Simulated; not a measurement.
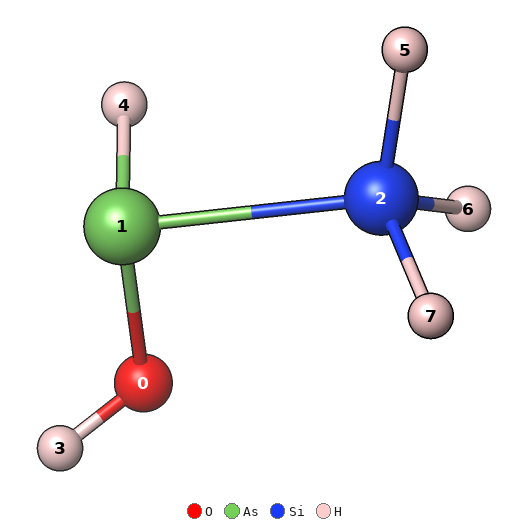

The picture shows the input geometry. Atoms are numbered from 0, in the order of the input.

Input:

```yaml
crystal:
  periodic: [false, false, false]
  atoms:
    - {symbol: O, position_ang: [-1.227589, 0.304535, -1.467876]}
    - {symbol: As, position_ang: [-0.527932, 1.192980, -0.050090]}
    - {symbol: Si, position_ang: [0.626489, -0.692149, 0.813345]}
    - {symbol: H, position_ang: [-2.101280, 0.666429, -1.636278]}
    - {symbol: H, position_ang: [0.733874, 1.694304, -0.757776]}
    - {symbol: H, position_ang: [1.616715, -0.198949, 1.809097]}
    - {symbol: H, position_ang: [1.321170, -1.444253, -0.261749]}
    - {symbol: H, position_ang: [-0.349448, -1.579999, 1.495529]}
basis:
  gaussian: {orbitals: def2-SVP}
hamiltonian: {xc: {name: PBE}, dispersion: d4}
md: {timestep: 1 fs, n_steps: 30, ensemble: nvt_langevin, temperature: 1000, initial_velocities: maxwell_boltzmann, friction: 0.01, seed: 893}
```

It was started with:

```sh
dft run in.yaml --threads 2 --pin off --events-out ev --progress --plain --max-ram 4352MiB
```

What the program printed (its end):

```
mean field -70819.50179473 eV, -2602.5686877741 hartree, gradient 9.0e-6 eV, S^2 0.000000; 1 other end points of the search recorded, 0 dependent functions left out
the calculation of the forces begins
reference -70819.50182733 eV, -2602.5686889719 hartree; 30, 30 occupied and 59, 59 virtual orbitals, 992 factors
md step    30: t =    30.00 fs  T =   735.0 K  F+E_penalty+E_count = -70819.65403597 eV  E_kin = 0.760004 eV  (27 SCF iters, 3 dispersion substeps)
Total energy: -70819.65406856 eV, -2602.5742837341 hartree
Atom 0 at    -1.459819     0.121777    -1.412209 Å, force     0.910541    -0.029363     0.719886 eV/Å
Atom 1 at    -0.462026     1.129259    -0.146180 Å, force    -1.830361    -0.924306     0.267068 eV/Å
Atom 2 at     0.790197    -0.616893     0.958567 Å, force     0.093031    -0.194521    -0.512235 eV/Å
Atom 3 at    -1.803316     0.669782    -2.139905 Å, force     0.084099     0.416871     0.074083 eV/Å
Atom 4 at     0.744228     1.592693    -0.853350 Å, force     1.239058     0.388353    -1.095908 eV/Å
Atom 5 at     1.456063     0.204549     1.980836 Å, force    -0.136300     0.443729     0.829795 eV/Å
Atom 6 at     2.024769    -1.402626     0.564550 Å, force    -0.281652    -0.007583    -0.639699 eV/Å
Atom 7 at    -0.252241    -1.584416     1.401212 Å, force    -0.078417    -0.093180     0.357010 eV/Å
Dipole moment:     0.045234     0.258328    -0.150937 e Å
```

The calculation finished and met its thresholds.

The run behind this (8 atoms in its input) took 38 s of wall time on 2 threads of Arm Neoverse V1. The host was shared with other jobs. The program was a development build.
